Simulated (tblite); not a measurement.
# C₆H₁₁AlO: geometry relaxation (part 1 of 3)

C₆H₁₁AlO, SMILES C#[C][AlH][O]CCCC, computed with GFN2-xTB geometry optimisation, gas phase (tblite 0.8.0).

It belongs to a series of runs on one base structure; here: H on Al replaced by ethynyl.

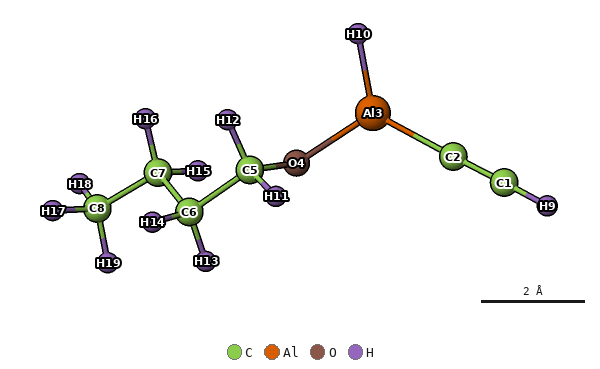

Fig. 1: The input geometry (ball-and-stick view, seen at a tilt; atoms are numbered from 1 in the order of the input). Sticks mark near contacts.

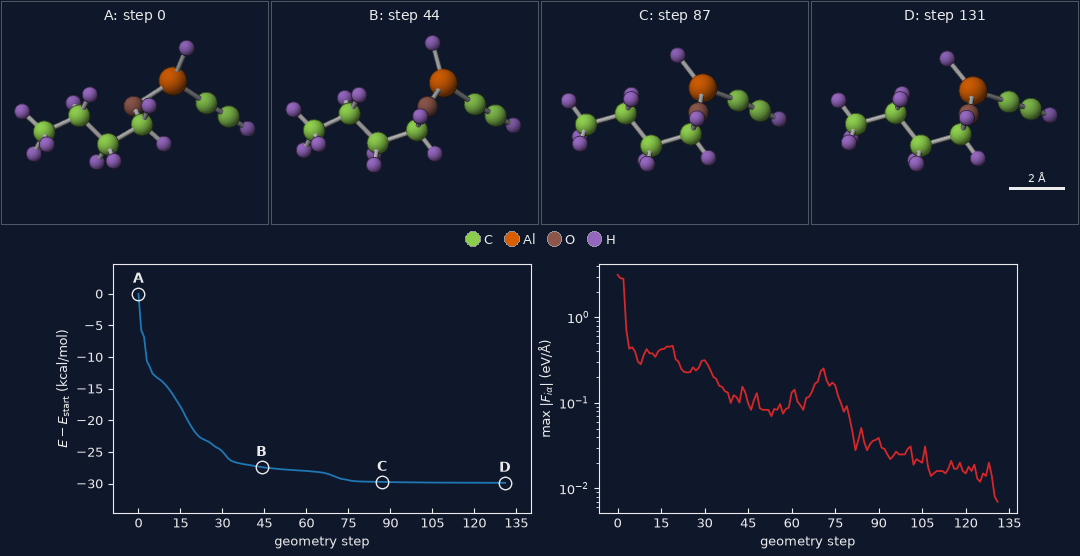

Fig. 2: Frames of the relaxation (ball-and-stick view, seen at a tilt) above the curves, on which the letters mark them (steps are counted from 0).

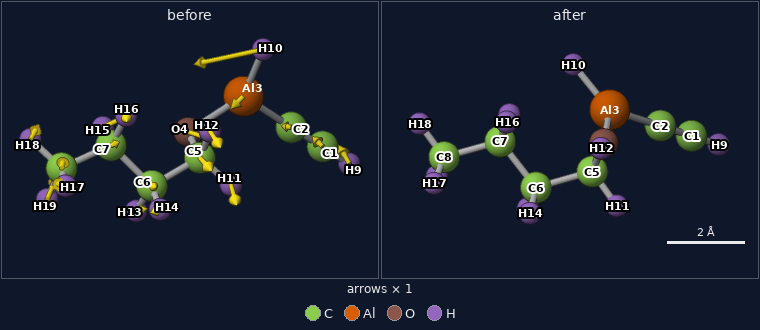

Fig. 3: Before (left) and after (right) the relaxation, at one scale (ball-and-stick view, seen at a tilt). The yellow arrows give the displacements, at true length. After 131 geometry steps the energy has fallen by 29.9 kcal/mol. Largest force component: 3.1 eV/Å at the start, 0.007 eV/Å at the end. The atom that moves furthest after the best rigid fit is H10 (2.16 Å). Largest moves by element: H 2.16 Å, O 1.20 Å, C 0.83 Å, Al 0.51 Å. Among the contacts that change: Al3–O4 1.848 → 1.644 Å, Al3–H10 1.614 → 1.526 Å, C7–H16 1.129 → 1.093 Å, C7–C8 1.497 → 1.523 Å. Among the angles that change: Al3–O4–C5 112.7° → 172.9°, C5–C6–C7 107.2° → 112.1°, C6–C5–H12 105.3° → 109.8°. (Atoms are counted from 1 in the order of the input.)

The input that produced these results follows, with the program's output.

Input:
```
{"job": {"kind": "relax", "xc": "GFN2-xTB", "basis": "xTB"}, "charge": 0, "multiplicity": 1}
C      5.062600     0.234000    -1.521000
C      4.121500     0.375000    -0.745900
Al     2.658100     0.548300     0.518700
O      0.895100     0.559100    -0.033900
C      0.342000    -0.708500    -0.080700
C     -1.104600    -0.580300    -0.546500
C     -1.830900     0.285200     0.472700
C     -3.274800     0.483600     0.131500
H      5.859300     0.101900    -2.204500
H      2.888600     0.067900     2.042100
H      0.936300    -1.304800    -0.793500
H      0.286000    -1.182300     0.928800
H     -1.183600    -0.040400    -1.501900
H     -1.566100    -1.573700    -0.675500
H     -1.351900     1.294300     0.426300
H     -1.689900    -0.147700     1.505700
H     -3.861700    -0.482200     0.201100
H     -3.758200     1.231000     0.790500
H     -3.437600     0.849000    -0.906400
```

The first line tells a small driver script what to run in tblite; the rest is the geometry in Å.

Launch command:
```bash
OMP_NUM_THREADS=1 python <driver script> task.json out
```

Output:
```
step      E/eV     max force
  0    -640.51039    3.439
  1    -640.75986    3.803
  2    -640.80579    3.663
  3    -640.97185    0.805
  4    -641.00969    0.550
  5    -641.05664    0.475
  6    -641.07499    0.410
  7    -641.09051    0.329
  8    -641.10310    0.319
  9    -641.12104    0.405
 10    -641.14187    0.435
 11    -641.16634    0.385
 12    -641.19256    0.387
 13    -641.22230    0.360
 14    -641.25313    0.516
 15    -641.28358    0.528
 16    -641.31825    0.521
 17    -641.35733    0.551
 18    -641.39203    0.519
 19    -641.42445    0.559
 20    -641.45318    0.377
 21    -641.47724    0.319
 22    -641.49487    0.291
 23    -641.50577    0.248
 24    -641.51464    0.271
 25    -641.52403    0.363
 26    -641.53661    0.323
 27    -641.55301    0.295
 28    -641.56436    0.274
 29    -641.57473    0.323
 30    -641.59213    0.348
 31    -641.61366    0.356
 32    -641.63809    0.326
 33    -641.65332    0.284
 34    -641.66151    0.219
 35    -641.66755    0.175
 36    -641.67219    0.188
 37    -641.67616    0.139
 38    -641.67970    0.134
 39    -641.68230    0.118
 40    -641.68581    0.136
 41    -641.68929    0.126
 42    -641.69253    0.107
 43    -641.69552    0.175
 44    -641.69854    0.140
 45    -641.70131    0.108
 46    -641.70338    0.098
 47    -641.70525    0.130
 48    -641.70728    0.159
 49    -641.70954    0.114
 50    -641.71158    0.107
 51    -641.71312    0.098
 52    -641.71456    0.105
 53    -641.71610    0.080
 54    -641.71747    0.096
 55    -641.71873    0.100
 56    -641.71995    0.119
 57    -641.72105    0.087
 58    -641.72211    0.088
 59    -641.72326    0.092
 60    -641.72458    0.156
 61    -641.72617    0.170
 62    -641.72795    0.119
 63    -641.72978    0.096
 64    -641.73169    0.106
 65    -641.73399    0.155
 66    -641.73707    0.162
 67    -641.74133    0.165
 68    -641.74692    0.190
 69    -641.75422    0.216
 70    -641.76159    0.290
 71    -641.76941    0.255
 72    -641.77621    0.190
 73    -641.78104    0.163
 74    -641.78375    0.178
 75    -641.78811    0.209
 76    -641.79185    0.158
 77    -641.79459    0.123
 78    -641.79580    0.089
 79    -641.79668    0.109
 80    -641.79738    0.079
 81    -641.79793    0.052
 82    -641.79828    0.039
 83    -641.79857    0.047
 84    -641.79891    0.072
 85    -641.79935    0.047
 86    -641.79980    0.036
 87    -641.80015    0.036
 88    -641.80044    0.039
 89    -641.80079    0.047
 90    -641.80124    0.046
 91    -641.80172    0.039
 92    -641.80204    0.036
 93    -641.80223    0.033
 94    -641.80241    0.026
 95    -641.80264    0.033
 96    -641.80288    0.029
 97    -641.80308    0.026
 98    -641.80325    0.030
 99    -641.80345    0.032
100    -641.80371    0.036
101    -641.80399    0.033
102    -641.80417    0.025
103    -641.80428    0.029
104    -641.80437    0.028
105    -641.80450    0.024
106    -641.80465    0.034
107    -641.80476    0.021
108    -641.80484    0.016
109    -641.80490    0.016
110    -641.80498    0.018
111    -641.80507    0.019
112    -641.80514    0.017
113    -641.80522    0.018
114    -641.80530    0.022
115    -641.80541    0.029
116    -641.80552    0.027
117    -641.80562    0.021
118    -641.80569    0.023
119    -641.80576    0.018
120    -641.80585    0.018
121    -641.80594    0.021
122    -641.80601    0.018
123    -641.80605    0.020
124    -641.80609    0.014
125    -641.80611    0.013
126    -641.80614    0.021
127    -641.80616    0.019
128    -641.80619    0.026
129    -641.80622    0.019
130    -641.80624    0.011
131    -641.80625    0.007
```

Trajectory as extended XYZ (Å, eV, eV/Å), 26 of the 132 frames kept, from step=0 to step=131:
```
19
Properties=species:S:1:pos:R:3:forces:R:3 step=0 energy=-640.51039
C     5.0626    0.2340   -1.5210   -1.2120   0.1730   0.9230
C     4.1215    0.3750   -0.7459    1.2670   0.0460  -1.0270
Al    2.6581    0.5483    0.5187   -2.0650  -0.6070  -0.0380
O     0.8951    0.5591   -0.0339    3.1390   0.8780   1.0970
C     0.3420   -0.7085   -0.0807   -0.7220  -0.7230  -0.3130
C    -1.1046   -0.5803   -0.5465   -0.3400   0.0280  -0.2900
C    -1.8309    0.2852    0.4727    0.5140   0.4920   0.6220
C    -3.2748    0.4836    0.1315   -1.8930  -0.4230  -0.2860
H     5.8593    0.1019   -2.2045   -0.0750   0.0100   0.0980
H     2.8886    0.0679    2.0421   -0.1540   0.4730  -0.6850
H     0.9363   -1.3048   -0.7935   -0.2070  -0.3690   0.3430
H     0.2860   -1.1823    0.9288    0.4460   0.0140  -0.5580
H    -1.1836   -0.0404   -1.5019    0.3060  -0.3160   0.0770
H    -1.5661   -1.5737   -0.6755    0.1480   0.3110   0.1870
H    -1.3519    1.2943    0.4263   -0.1360  -0.7300   0.3310
H    -1.6899   -0.1477    1.5057   -0.2790   0.4920  -0.9230
H    -3.8617   -0.4822    0.2011    0.6120   0.9760   0.0600
H    -3.7582    1.2310    0.7905    0.2710  -0.5090  -0.2080
H    -3.4376    0.8490   -0.9064    0.3800  -0.2170   0.5900
19
Properties=species:S:1:pos:R:3:forces:R:3 step=5 energy=-641.05664
C     5.0386    0.2367   -1.5098    0.3110  -0.0500  -0.3010
C     4.1157    0.3955   -0.7457   -0.2940   0.1380   0.2030
Al    2.6205    0.5000    0.5167    0.3500  -0.0120  -0.0900
O     1.0244    0.5262    0.0244    0.2050   0.0640   0.0260
C     0.3348   -0.7003   -0.0953   -0.1530  -0.4480  -0.0420
C    -1.1122   -0.5549   -0.5484    0.1020   0.0240  -0.1410
C    -1.8513    0.3018    0.4655    0.3080   0.1370   0.1420
C    -3.3099    0.4804    0.1298   -0.3670  -0.0230  -0.0680
H     5.8465    0.1048   -2.1882   -0.1970   0.0440   0.1930
H     2.8686    0.1141    1.9805   -0.0300   0.1730   0.0300
H     0.9126   -1.3381   -0.7735   -0.1710  -0.1620  -0.0890
H     0.3223   -1.1865    0.8861    0.0540  -0.1640   0.0250
H    -1.1599   -0.0586   -1.5167    0.0850  -0.0160  -0.1290
H    -1.5581   -1.5517   -0.6558    0.0890   0.1540   0.1190
H    -1.3534    1.2724    0.4571   -0.0420   0.1200   0.1080
H    -1.7157   -0.1217    1.4646   -0.1630  -0.0250  -0.0270
H    -3.8519   -0.4620    0.2119    0.0210   0.0630   0.0280
H    -3.7639    1.2099    0.7951   -0.0830  -0.0400   0.0390
H    -3.4176    0.8412   -0.8905   -0.0260   0.0230  -0.0270
19
Properties=species:S:1:pos:R:3:forces:R:3 step=10 energy=-641.14187
C     5.0307    0.2413   -1.5176    0.0490   0.0410  -0.0080
C     4.1160    0.4404   -0.7552    0.1140   0.0930  -0.0200
Al    2.6788    0.4937    0.5113   -0.2610   0.0820   0.3250
O     1.0895    0.4450    0.0300   -0.0110  -0.4260  -0.0870
C     0.3388   -0.7580   -0.0996    0.0430   0.1670  -0.0320
C    -1.0934   -0.5202   -0.5572   -0.0800  -0.0090   0.2050
C    -1.8451    0.3385    0.4649   -0.2120  -0.0290  -0.0710
C    -3.3303    0.4905    0.1237    0.2120   0.0220   0.0300
H     5.8365    0.1102   -2.1714    0.2680  -0.0560  -0.2580
H     2.8671    0.1907    1.9976    0.1290   0.1530   0.0700
H     0.8556   -1.4131   -0.8130   -0.0620  -0.0190   0.0540
H     0.3365   -1.2541    0.8821   -0.0930  -0.0580  -0.1950
H    -1.1194   -0.0653   -1.5552    0.0640   0.0150   0.2640
H    -1.5473   -1.5102   -0.6196   -0.1860  -0.0110  -0.0870
H    -1.3653    1.3217    0.5050   -0.0980  -0.1080   0.0320
H    -1.7660   -0.1281    1.4536    0.1000   0.0920  -0.1160
H    -3.8542   -0.4600    0.2201    0.0970   0.0170  -0.0810
H    -3.8011    1.1963    0.8061    0.0230   0.0150  -0.0860
H    -3.4371    0.8500   -0.8979   -0.0970   0.0200   0.0590
19
Properties=species:S:1:pos:R:3:forces:R:3 step=16 energy=-641.31825
C     5.0729    0.2898   -1.5493   -0.0290   0.1230   0.1490
C     4.1923    0.5851   -0.7687    0.1060  -0.0310   0.1370
Al    2.7669    0.5378    0.5810    0.0770  -0.1550  -0.3440
O     1.2795    0.0989    0.0174   -0.0480   0.0140   0.1890
C     0.3090   -0.9044   -0.1277    0.1770  -0.1100   0.1710
C    -1.1001   -0.4804   -0.5180    0.0100   0.0090  -0.1170
C    -1.8708    0.3984    0.4632    0.0080  -0.0890   0.1610
C    -3.3506    0.5196    0.1044    0.0550  -0.0460   0.0190
H     5.8733    0.1042   -2.2177   -0.1500   0.0340   0.0280
H     2.9497    0.4726    2.1067    0.0850   0.2380  -0.1210
H     0.6778   -1.5971   -0.8853   -0.0140  -0.0900  -0.2660
H     0.2953   -1.4639    0.8000   -0.2330  -0.1850   0.4280
H    -1.0188   -0.0343   -1.5009   -0.2610   0.3010  -0.2480
H    -1.6511   -1.4196   -0.6002   -0.0880  -0.0080  -0.1980
H    -1.4346    1.3832    0.6010    0.2020   0.1280  -0.2870
H    -1.8149   -0.0988    1.4248    0.0320  -0.0760   0.3930
H    -3.8059   -0.4621    0.1840   -0.1530  -0.0720  -0.0640
H    -3.8609    1.1877    0.7947    0.0560  -0.0100   0.0370
H    -3.5189    0.8925   -0.9016    0.1670   0.0240  -0.0680
19
Properties=species:S:1:pos:R:3:forces:R:3 step=21 energy=-641.47724
C     5.1102    0.3464   -1.5293    0.0630  -0.0890  -0.1110
C     4.2624    0.6363   -0.7155   -0.0850  -0.0290   0.0310
Al    2.8003    0.5083    0.5607   -0.1090   0.0120  -0.0130
O     1.3203   -0.0555    0.0854   -0.2080  -0.1350   0.0990
C     0.2850   -0.9954   -0.1122   -0.2530  -0.0420  -0.0890
C    -1.1173   -0.4802   -0.5200    0.0850  -0.0230   0.0180
C    -1.8663    0.3814    0.5007    0.1760   0.0380  -0.0750
C    -3.3378    0.5087    0.1075   -0.0410  -0.0170   0.0390
H     5.8502    0.1114   -2.2468    0.0090   0.1260   0.0460
H     3.0193    0.6703    2.0702   -0.0580   0.1090  -0.1050
H     0.6091   -1.6648   -0.9267   -0.0300  -0.0010   0.2710
H     0.1966   -1.5677    0.8265   -0.0970   0.0190  -0.3030
H    -1.0681    0.0644   -1.4720    0.1400  -0.0990   0.1830
H    -1.7276   -1.3802   -0.6864    0.2370   0.0910  -0.0490
H    -1.4113    1.3751    0.5346   -0.0010  -0.0640   0.0960
H    -1.7931   -0.0693    1.4998   -0.0030   0.0970  -0.2150
H    -3.8208   -0.4695    0.1386    0.0120   0.1170   0.0530
H    -3.8495    1.1814    0.7919   -0.0440  -0.0730   0.0510
H    -3.4715    0.9082   -0.8992    0.2080  -0.0350   0.0740
19
Properties=species:S:1:pos:R:3:forces:R:3 step=26 energy=-641.53661
C     5.1100    0.3531   -1.5287   -0.0920   0.0300   0.0460
C     4.2701    0.6440   -0.7056   -0.0980  -0.1340  -0.1220
Al    2.7834    0.4905    0.5372   -0.1250   0.0540   0.1430
O     1.3121   -0.1600    0.1463    0.0400   0.0900  -0.0040
C     0.2474   -1.0445   -0.1110    0.1620  -0.0100   0.1340
C    -1.1056   -0.4688   -0.5216   -0.0790   0.0590  -0.0210
C    -1.8471    0.3912    0.4999   -0.1580  -0.0040   0.0510
C    -3.3262    0.5125    0.1180    0.1600   0.0470   0.0040
H     5.8528    0.1545   -2.2471    0.1430   0.0530  -0.0650
H     3.0183    0.8073    2.0205   -0.1510   0.0280  -0.1140
H     0.5648   -1.7236   -0.9042    0.0780  -0.0760  -0.1730
H     0.1118   -1.6434    0.7872   -0.1320  -0.1370   0.2610
H    -1.0247    0.0937   -1.4483    0.1680   0.0850  -0.1420
H    -1.7088   -1.3531   -0.7312   -0.1410  -0.0480  -0.0500
H    -1.3954    1.3835    0.5450    0.0040  -0.0060   0.0110
H    -1.7858   -0.0480    1.4926    0.1250  -0.1210   0.1130
H    -3.8224   -0.4564    0.1382    0.1170  -0.0310  -0.0240
H    -3.8603    1.1616    0.8096    0.0960   0.0630  -0.0610
H    -3.4040    0.9150   -0.8890   -0.1180   0.0590   0.0130
19
Properties=species:S:1:pos:R:3:forces:R:3 step=31 energy=-641.61366
C     5.0966    0.3632   -1.5432    0.0290   0.0860  -0.0370
C     4.1987    0.5538   -0.7509   -0.0860  -0.0930  -0.0820
Al    2.7082    0.5008    0.5221    0.0200  -0.2170  -0.2820
O     1.2618   -0.2495    0.2392   -0.0410  -0.1680   0.0360
C     0.2061   -1.1280   -0.0708   -0.0170  -0.0130  -0.0420
C    -1.0919   -0.4613   -0.5433    0.1820  -0.1120   0.0130
C    -1.8169    0.3830    0.5129    0.2750  -0.0110  -0.0540
C    -3.2791    0.5288    0.1333   -0.1070  -0.0330  -0.0460
H     5.8939    0.2608   -2.2368   -0.1560   0.0190   0.1610
H     2.9275    0.9879    1.9290   -0.0990   0.1550   0.2190
H     0.5513   -1.7933   -0.8784   -0.0390   0.0530   0.1580
H    -0.0423   -1.7539    0.8038    0.2530   0.2060  -0.0640
H    -0.8854    0.1439   -1.4356   -0.0900  -0.1110   0.1680
H    -1.7268   -1.3108   -0.8256   -0.0690   0.2480  -0.0750
H    -1.3661    1.3728    0.5688    0.1370   0.0610  -0.0010
H    -1.7100   -0.0705    1.5023   -0.0880  -0.0900  -0.1020
H    -3.7617   -0.4439    0.1306   -0.0820  -0.0580  -0.0170
H    -3.8219    1.1749    0.8158    0.0490   0.0540   0.0980
H    -3.3516    0.9505   -0.8654   -0.0700   0.0250  -0.0490
19
Properties=species:S:1:pos:R:3:forces:R:3 step=37 energy=-641.67616
C     5.0646    0.3947   -1.5489    0.0580   0.0100  -0.0300
C     4.1055    0.4590   -0.8136   -0.0510   0.0070   0.0990
Al    2.6597    0.4580    0.4979    0.0040   0.0760   0.0970
O     1.2498   -0.3688    0.3164    0.0000  -0.0120  -0.1160
C     0.1830   -1.2011   -0.0426   -0.0750  -0.0180  -0.0130
C    -1.0520   -0.4555   -0.5514   -0.0180  -0.0050  -0.0490
C    -1.7679    0.3891    0.5079   -0.0010  -0.0610  -0.0350
C    -3.2413    0.5429    0.1377    0.0040   0.0230   0.0020
H     5.9000    0.3549   -2.1935   -0.0300   0.0050  -0.0140
H     2.7963    1.1770    1.8410   -0.0490  -0.0260  -0.0940
H     0.5312   -1.8688   -0.8391   -0.0300  -0.0730   0.0300
H    -0.1000   -1.8108    0.8249    0.0480   0.0220   0.0190
H    -0.7698    0.1623   -1.4066    0.0220   0.0470   0.0360
H    -1.7522   -1.2159   -0.9139    0.0910   0.0080   0.0270
H    -1.3018    1.3748    0.6009    0.0040  -0.1370  -0.0230
H    -1.6823   -0.1150    1.4739   -0.0500   0.0570  -0.0020
H    -3.7295   -0.4330    0.1269    0.0230   0.1080   0.0060
H    -3.7668    1.1823    0.8439    0.0510  -0.0200   0.0240
H    -3.3363    0.9832   -0.8540   -0.0020  -0.0100   0.0360
19
Properties=species:S:1:pos:R:3:forces:R:3 step=42 energy=-641.69253
C     5.0469    0.4156   -1.5377   -0.0010  -0.0280   0.0030
C     4.0807    0.4243   -0.8084    0.0350   0.0470   0.0900
Al    2.6325    0.4524    0.4969   -0.0500   0.0180  -0.0830
O     1.2523   -0.4178    0.2982    0.0230  -0.0050  -0.0300
C     0.1691   -1.2382   -0.0371    0.0650  -0.0060  -0.0090
C    -1.0359   -0.4604   -0.5628   -0.0020  -0.0050   0.0440
C    -1.7513    0.3735    0.4995   -0.0300   0.0120   0.0580
C    -3.2211    0.5599    0.1405    0.0180  -0.0140   0.0250
H     5.8824    0.3960   -2.1817   -0.0030   0.0140  -0.0320
H     2.7235    1.2620    1.7805   -0.0310   0.0050   0.0240
H     0.5038   -1.9363   -0.8118   -0.0210  -0.0510  -0.0370
H    -0.1167   -1.8249    0.8453   -0.0330   0.0630   0.0110
H    -0.7173    0.1942   -1.3777    0.0270  -0.1010  -0.0240
H    -1.7392   -1.1930   -0.9601   -0.0010  -0.0570  -0.0720
H    -1.2582    1.3402    0.5993   -0.0020   0.0600   0.0140
H    -1.6909   -0.1220    1.4689    0.0320  -0.0790   0.0320
H    -3.7238   -0.4039    0.1274   -0.0270  -0.0500  -0.0080
H    -3.7214    1.1846    0.8758    0.0060   0.0850  -0.0540
H    -3.3252    1.0031   -0.8472   -0.0060   0.0930   0.0470
19
Properties=species:S:1:pos:R:3:forces:R:3 step=47 energy=-641.70525
C     5.0418    0.4197   -1.5297   -0.0370   0.0110   0.0340
C     4.0985    0.4379   -0.7702    0.1080   0.0420  -0.0600
Al    2.6134    0.4687    0.4848    0.0180  -0.0050   0.0360
O     1.2683   -0.4433    0.2477    0.0120   0.0070   0.0040
C     0.1718   -1.2591   -0.0449   -0.0260  -0.0090   0.0240
C    -1.0312   -0.4725   -0.5624    0.0050  -0.0260  -0.0490
C    -1.7476    0.3616    0.5042    0.0170  -0.0210  -0.0360
C    -3.2155    0.5699    0.1467    0.0020   0.0370   0.0050
H     5.8650    0.4093   -2.1908   -0.0160  -0.0090   0.0020
H     2.6803    1.2897    1.7695   -0.0720  -0.0140  -0.0350
H     0.4745   -1.9896   -0.8069    0.0020   0.0370   0.0350
H    -0.1129   -1.8061    0.8609    0.0060  -0.0260   0.0380
H    -0.6913    0.1806   -1.3686   -0.0230  -0.0100  -0.0480
H    -1.7245   -1.2007   -0.9882   -0.0620   0.0070   0.0290
H    -1.2451    1.3261    0.6050   -0.0170  -0.0260   0.0460
H    -1.6982   -0.1420    1.4728    0.0530  -0.0270  -0.0440
H    -3.7313   -0.3888    0.1258   -0.0190   0.0510   0.0000
H    -3.6992    1.2092    0.8804   -0.0230  -0.0140   0.0440
H    -3.3267    1.0387   -0.8283    0.0710  -0.0070  -0.0270
```

The GFN2-xTB geometry optimisation behind this (19 atoms in its input) took 0.63 s of wall time on one thread of AMD EPYC 9R45, with a peak memory of 0.18 GiB. The host was shared, so the time is rough.
